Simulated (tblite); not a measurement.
Frequency calculation of C$_{4}$H$_{11}$Cl$_{2}$O$_{3}$Si (charge −1)

C$_{4}$H$_{11}$Cl$_{2}$O$_{3}$Si, charge −1, SMILES CO[Si](CCl)(OC)OC.[Cl-], computed with GFN2-xTB harmonic vibrations, gas phase (tblite 0.8.0).

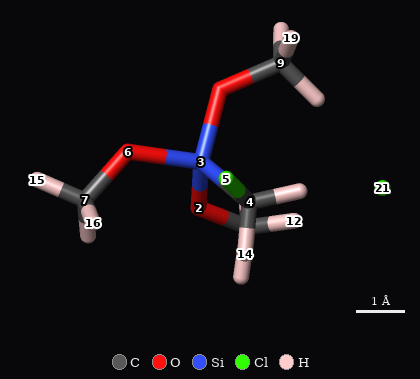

The structure (stick view, seen at a tilt; atoms are numbered from 1 in the order of the input). Bond lengths as drawn: C–Cl 1.78 Å, C–H 1.09 Å, C–O 1.39 to 1.41 Å, C–Si 1.92 Å and O–Si 1.61 to 1.63 Å.

### Input
```
{"job": {"kind": "ir", "xc": "GFN2-xTB", "basis": "xTB"}, "charge": -1, "multiplicity": 1}
C     -1.739762    -1.053597    -1.358027
O     -1.397846    -0.043320    -0.431383
Si     0.071399     0.356227     0.145322
C      0.745489    -1.099383     1.199715
Cl     1.860778    -0.560394     2.476354
O     -0.184967     1.708357     1.016449
C     -1.152059     1.831705     2.011578
O      1.141757     0.949517    -0.904499
C      2.013330     0.235737    -1.752500
H     -1.899802    -0.597248    -2.337190
H     -2.667363    -1.519104    -1.018438
H     -0.955297    -1.807207    -1.440908
H      1.292250    -1.809385     0.578561
H     -0.043960    -1.648158     1.712368
H     -1.278326     2.894277     2.228691
H     -0.831484     1.315675     2.921220
H     -2.105255     1.411319     1.685120
H      1.718383    -0.808974    -1.856595
H      3.024193     0.280198    -1.341560
H      1.999246     0.719243    -2.730804
Cl     1.012638    -3.032236    -1.588317
```

The first line tells a small driver script what to run in tblite; the rest is the geometry in Å.

Run on 1 CPU thread, shared host.

Launched with:
```bash
OMP_NUM_THREADS=1 python <driver script> task.json out
```

### Log
```
mode    cm-1     km/mol
  1     -12.4      1.19
  2      36.0      4.65
  3      52.6      7.51
  4      63.9      1.80
  5      80.3      6.60
  6      82.4     22.65
  7     100.9      9.43
  8     116.7      3.15
  9     135.8      6.28
 10     152.0      3.65
 11     166.2      2.47
 12     172.8      0.48
 13     189.2      7.61
 14     200.0     12.15
 15     221.4      9.12
 16     281.5     22.72
 17     314.4     24.91
 18     334.0     73.73
 19     395.1     17.28
 20     608.0      4.91
 21     710.0     61.73
 22     725.2      2.44
 23     772.1    156.17
 24     815.3    175.12
 25     836.8    164.70
 26    1102.6      6.37
 27    1116.6    164.96
 28    1123.6    276.00
 29    1133.6     55.44
 30    1136.8     37.53
 31    1138.3      3.15
 32    1147.7     39.30
 33    1154.7     64.46
 34    1160.9     84.22
 35    1170.9     66.92
 36    1222.2     17.31
 37    1408.0      2.41
 38    1411.2      2.10
 39    1414.5      6.40
 40    1428.3     13.07
 41    1465.4      2.89
 42    1470.7      1.74
 43    1476.4      1.08
 44    1478.8      3.73
 45    1486.0      0.88
 46    1494.3      0.66
 47    2928.0     47.50
 48    2953.3     34.19
 49    2955.2     29.11
 50    2955.6     42.88
 51    2961.0    135.57
 52    2964.6     73.18
 53    2966.9     43.27
 54    2968.1     89.95
 55    2971.7     10.90
 56    2979.2    129.26
 57    2987.0     13.27
ZPE 402.586  H(298)-E 446.675  G(298)-E 289.360 kJ/mol  S 527.64 J/(mol K)
```

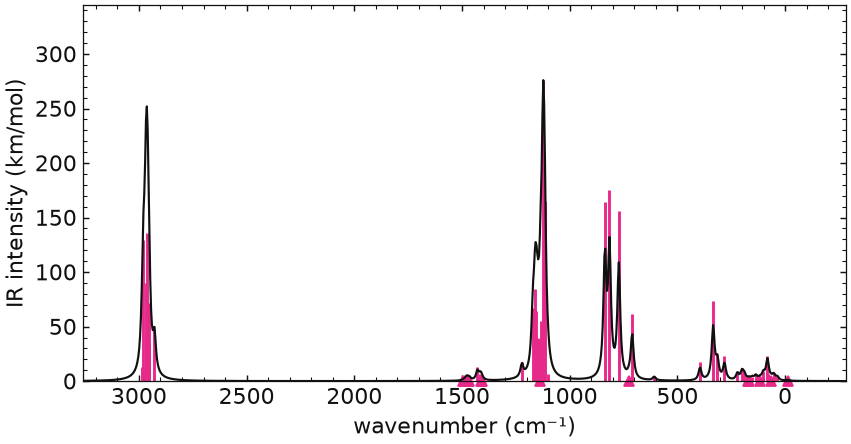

Harmonic infrared spectrum, unscaled: sticks (degenerate modes added up, dark ones marked on the axis) with a Lorentzian envelope of 16 cm⁻¹ full width, scaled to the tallest stick; imaginary modes are drawn at negative wavenumbers. 57 modes from 12i to 2987 cm⁻¹, 1 imaginary beyond 8i (12i cm⁻¹): not a clean minimum; so soft a mode can be a shallow saddle, an incomplete relaxation or noise of the force constants. The strongest line is at 1124 cm⁻¹ (276 km/mol).

### Key numbers

- outcome: converged
- total energy: −1022.5370 eV
- zero-point energy: 96.2200 kcal/mol
- wall time: 1.3 s
- peak memory: 0.35 GiB

Hardware used: one thread of Intel Xeon 6975P-C. The machine was shared with other jobs.
